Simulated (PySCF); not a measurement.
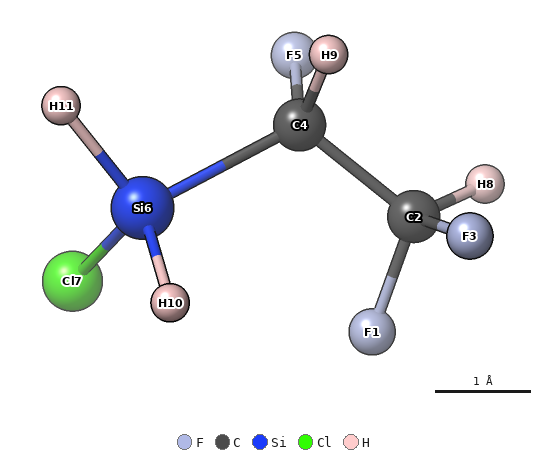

**Figure 1.** The starting structure (ball-and-stick view, seen on its broad side; atoms are numbered from 1 in the order of the input). Bond lengths as drawn: Cl–Si 2.00 Å, C–C 1.55 Å, C–F 1.36 to 1.39 Å, C–H 1.08 to 1.13 Å, C–Si 1.91 Å and H–Si 1.44 to 1.47 Å.

Geometry relaxation, with input and output: C$_{2}$H$_{4}$ClF$_{3}$Si

- system: C$_{2}$H$_{4}$ClF$_{3}$Si
- method: PBE0-D3(BJ)/def2-SVP geometry optimisation, gas phase (PySCF 2.14.0)

The input
```
{"job": {"xc": "PBE0", "basis": "def2-SVP", "d3": "d3bj", "grid": 1, "shake": 0.01, "kind": "geom"}, "charge": 0, "multiplicity": 1}
F     -0.833880    -0.073250    -1.662430
C     -1.352690    -0.090620    -0.405530
F     -1.961930     1.112420    -0.220000
C     -0.213870    -0.284570     0.623020
F     -0.172480    -1.642910     0.907660
Si     1.477820     0.385210     0.042880
Cl     2.301580    -0.929850    -1.212250
H     -2.103300    -0.864010    -0.371300
H     -0.581610     0.202690     1.569970
H      1.220560     1.669220    -0.566600
H      2.257900     0.489840     1.278910
```

The first line tells a small driver script what to run in PySCF; the rest is the geometry in Å.

Run on 1 CPU thread, shared host.

Command:
```bash
OMP_NUM_THREADS=1 python <driver script> task.json out
```

Log
```
step   0  E = -1126.70203419  max force = 0.033379
step   1  E = -1126.70748101  max force = 0.006857
step   2  E = -1126.70809899  max force = 0.001827
step   3  E = -1126.70839548  max force = 0.002093
step   4  E = -1126.70855757  max force = 0.002170
step   5  E = -1126.70882403  max force = 0.002556
step   6  E = -1126.70886697  max force = 0.001138
step   7  E = -1126.70887876  max force = 0.000357
optimisation converged
```

Trajectory as extended XYZ (Å, eV, eV/Å), 8 frames, from step=0 to step=7
```
11
Properties=species:S:1:pos:R:3:forces:R:3 step=0 energy=-30659.12398
F    -0.8339   -0.0732   -1.6624   -0.1187  -0.0725   0.0678
C    -1.3527   -0.0906   -0.4055    1.0083   1.2124  -0.1497
F    -1.9619    1.1124   -0.2200    0.3283  -0.3552   0.0885
C    -0.2139   -0.2846    0.6230   -1.7164  -0.2320   0.3888
F    -0.1725   -1.6429    0.9077    0.3992   0.0988  -0.1739
Si    1.4778    0.3852    0.0429   -0.9192  -0.0275   1.1148
Cl    2.3016   -0.9298   -1.2123    0.6043  -0.7835  -0.8310
H    -2.1033   -0.8640   -0.3713   -0.4796  -0.7296   0.2584
H    -0.5816    0.2027    1.5700    0.4285   0.0317  -0.6152
H     1.2206    1.6692   -0.5666    0.0290   0.7719  -0.3889
H     2.2579    0.4898    1.2789    0.4362   0.0855   0.2405
11
Properties=species:S:1:pos:R:3:forces:R:3 step=1 energy=-30659.27220
F    -1.1770    0.0284   -1.5410    0.0664   0.0081  -0.1721
C    -1.4348   -0.0499   -0.2217   -0.0637  -0.3526   0.2394
F    -1.9105    1.1446    0.1782   -0.0336   0.1709  -0.0603
C    -0.1814   -0.3542    0.5798    0.1566  -0.0754  -0.0144
F    -0.0167   -1.7178    0.7096   -0.0908   0.0779  -0.0610
Si    1.4475    0.3885   -0.1042    0.1312  -0.1441  -0.1256
Cl    2.2574   -0.9130   -1.4921   -0.1454   0.1444   0.0661
H    -2.2084   -0.8325   -0.0679    0.1498   0.1466   0.0305
H    -0.3292    0.0728    1.5849   -0.1444   0.0076   0.0943
H     1.2128    1.7280   -0.7014   -0.0085   0.0019  -0.0116
H     2.4032    0.4720    1.0320   -0.0176   0.0148   0.0146
11
Properties=species:S:1:pos:R:3:forces:R:3 step=2 energy=-30659.28901
F    -1.1347   -0.0125   -1.5393   -0.0010  -0.0475  -0.0863
C    -1.4174   -0.0499   -0.2197    0.0006  -0.0324   0.0216
F    -1.8802    1.1682    0.1301    0.0028   0.0141  -0.0171
C    -0.1806   -0.3538    0.5989    0.0772   0.0226   0.0940
F    -0.0384   -1.7185    0.7228   -0.0008   0.0133  -0.0143
Si    1.4445    0.3836   -0.0989    0.0591  -0.0591  -0.0777
Cl    2.1966   -0.8941   -1.5322   -0.0615   0.0663   0.0545
H    -2.1976   -0.8150   -0.0531   -0.0129   0.0564   0.0210
H    -0.3478    0.0752    1.6041   -0.0634  -0.0321  -0.0035
H     1.2000    1.7294   -0.6791   -0.0057   0.0052   0.0155
H     2.4185    0.4545    1.0227    0.0054  -0.0068  -0.0077
11
Properties=species:S:1:pos:R:3:forces:R:3 step=3 energy=-30659.29708
F    -1.1098   -0.0840   -1.5453   -0.0185  -0.0381   0.0901
C    -1.4023   -0.0504   -0.2238    0.0082   0.0719  -0.1076
F    -1.8387    1.1946    0.0636    0.0434  -0.0286  -0.0008
C    -0.1793   -0.3507    0.6184   -0.0295   0.0676  -0.0020
F    -0.0523   -1.7157    0.7438    0.0514  -0.0248   0.0102
Si    1.4448    0.3799   -0.0906   -0.0217   0.0245   0.0042
Cl    2.1360   -0.8690   -1.5694    0.0355  -0.0246  -0.0012
H    -2.2039   -0.7822   -0.0307   -0.0686  -0.0202   0.0295
H    -0.3669    0.0808    1.6196   -0.0152  -0.0163  -0.0315
H     1.1934    1.7371   -0.6410   -0.0006   0.0096   0.0235
H     2.4419    0.4266    1.0116    0.0155  -0.0210  -0.0144
11
Properties=species:S:1:pos:R:3:forces:R:3 step=4 energy=-30659.30149
F    -1.1147   -0.1375   -1.5453   -0.0388  -0.0261   0.0876
C    -1.4022   -0.0519   -0.2256    0.0439   0.0428  -0.1116
F    -1.8085    1.2114    0.0227    0.0218  -0.0152  -0.0017
C    -0.1809   -0.3474    0.6210   -0.0467   0.0447  -0.0296
F    -0.0543   -1.7119    0.7543    0.0485  -0.0186   0.0117
Si    1.4463    0.3785   -0.0889   -0.0518   0.0464   0.0490
Cl    2.1262   -0.8560   -1.5824    0.0471  -0.0456  -0.0296
H    -2.2199   -0.7586   -0.0052   -0.0532  -0.0092   0.0266
H    -0.3769    0.0890    1.6179    0.0165  -0.0027  -0.0075
H     1.1970    1.7444   -0.6191    0.0042   0.0029   0.0117
H     2.4508    0.4072    1.0070    0.0085  -0.0194  -0.0065
11
Properties=species:S:1:pos:R:3:forces:R:3 step=5 energy=-30659.30874
F    -1.1753   -0.3197   -1.5323    0.0102   0.0284   0.0483
C    -1.4097   -0.0555   -0.2299    0.0220  -0.0699  -0.0468
F    -1.7141    1.2551   -0.1200    0.0040   0.0164   0.0109
C    -0.1847   -0.3330    0.6195   -0.0548  -0.0209  -0.0921
F    -0.0542   -1.6944    0.7867   -0.0067   0.0117   0.0018
Si    1.4529    0.3726   -0.0878   -0.0639   0.0737   0.1314
Cl    2.1185   -0.8217   -1.6180    0.0203  -0.0540  -0.0797
H    -2.2732   -0.6646    0.0927    0.0028   0.0099   0.0200
H    -0.3891    0.1255    1.6042    0.0669   0.0283   0.0217
H     1.2243    1.7644   -0.5577    0.0163  -0.0174  -0.0297
H     2.4674    0.3382    0.9989   -0.0172  -0.0060   0.0140
11
Properties=species:S:1:pos:R:3:forces:R:3 step=6 energy=-30659.30991
F    -1.1717   -0.2902   -1.5344   -0.0163   0.0087   0.0192
C    -1.4114   -0.0530   -0.2285    0.0276  -0.0389  -0.0052
F    -1.7252    1.2531   -0.0944   -0.0116   0.0314  -0.0050
C    -0.1853   -0.3342    0.6153   -0.0220  -0.0247  -0.0312
F    -0.0557   -1.6959    0.7803   -0.0008   0.0043   0.0006
Si    1.4513    0.3710   -0.0891   -0.0245   0.0348   0.0585
Cl    2.1226   -0.8343   -1.6119    0.0118  -0.0275  -0.0372
H    -2.2696   -0.6748    0.0850    0.0063   0.0121  -0.0021
H    -0.3783    0.1242    1.6026    0.0277   0.0138   0.0133
H     1.2281    1.7584   -0.5734    0.0095  -0.0094  -0.0180
H     2.4582    0.3427    1.0047   -0.0077  -0.0046   0.0071
11
Properties=species:S:1:pos:R:3:forces:R:3 step=7 energy=-30659.31023
F    -1.1852   -0.2848   -1.5317   -0.0015  -0.0066  -0.0150
C    -1.4148   -0.0462   -0.2254   -0.0012  -0.0059   0.0184
F    -1.7207    1.2625   -0.0909   -0.0030   0.0177   0.0025
C    -0.1862   -0.3331    0.6112    0.0041  -0.0122   0.0064
F    -0.0615   -1.6948    0.7790   -0.0071   0.0079  -0.0047
Si    1.4529    0.3639   -0.0917    0.0084  -0.0031  -0.0047
Cl    2.1243   -0.8493   -1.6118   -0.0038  -0.0018   0.0024
H    -2.2750   -0.6620    0.0942    0.0054   0.0083  -0.0016
H    -0.3661    0.1296    1.5994   -0.0032   0.0009   0.0036
H     1.2426    1.7499   -0.5847    0.0023  -0.0040  -0.0076
H     2.4526    0.3312    1.0086   -0.0004  -0.0011   0.0005
```

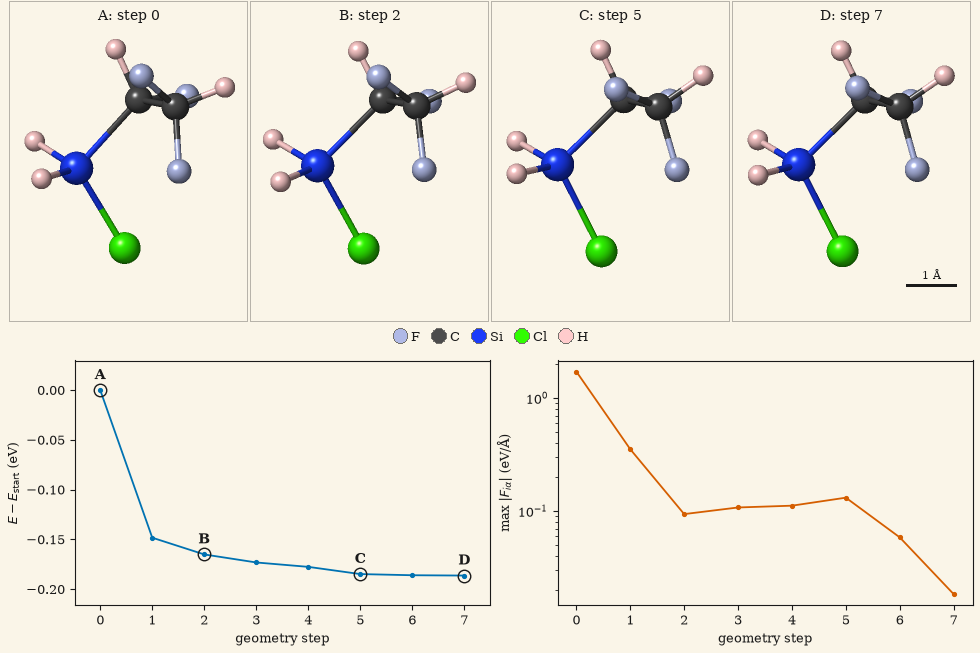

**Figure 2.** Frames of the relaxation (ball-and-stick view, seen at a tilt) above the curves, on which the letters mark them (steps are counted from 0).

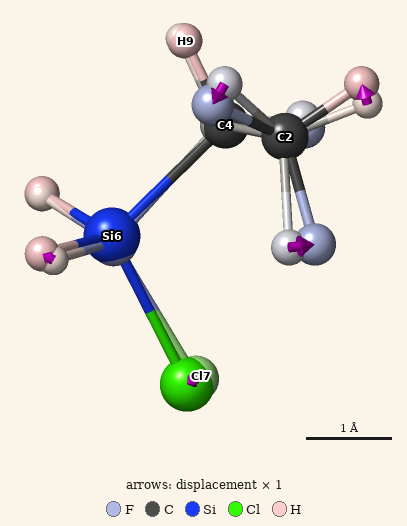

**Figure 3.** Start (faint) and end (solid) with the displacements as pink arrows, at true length (ball-and-stick view, seen at a tilt). The two geometries are laid on each other by the best rigid fit. The largest move after the best rigid fit is that of F1, 0.32 Å. Largest moves by element: F 0.32 Å, H 0.25 Å, Cl 0.14 Å, Si 0.08 Å, C 0.07 Å. Distances before and after: Si6–Cl7 1.996 → 2.057 Å, Si6–H10 1.444 → 1.486 Å, C2–C4 1.547 → 1.514 Å, C2–H8 1.078 → 1.105 Å. Among the angles that change: Si6–C4–H9 113.1° → 108.4°, F5–C4–H9 105.1° → 108.6°, C4–Si6–H10 106.4° → 109.9°. The energy falls by 0.186 eV in 7 geometry steps. Largest force component: 1.7 eV/Å at the start, 0.018 eV/Å at the end. (Atoms are counted from 1 in the order of the input.)

Key numbers

| quantity | value |
| --- | --- |
| outcome | converged |
| total energy | −1126.708879 hartree |
| dipole moment | 2.30 D |
| point group | C1 |
| wall time | 63 s |
| peak memory | 0.54 GiB |

Hardware used: one thread of Arm Neoverse V1. The machine was shared with other jobs.
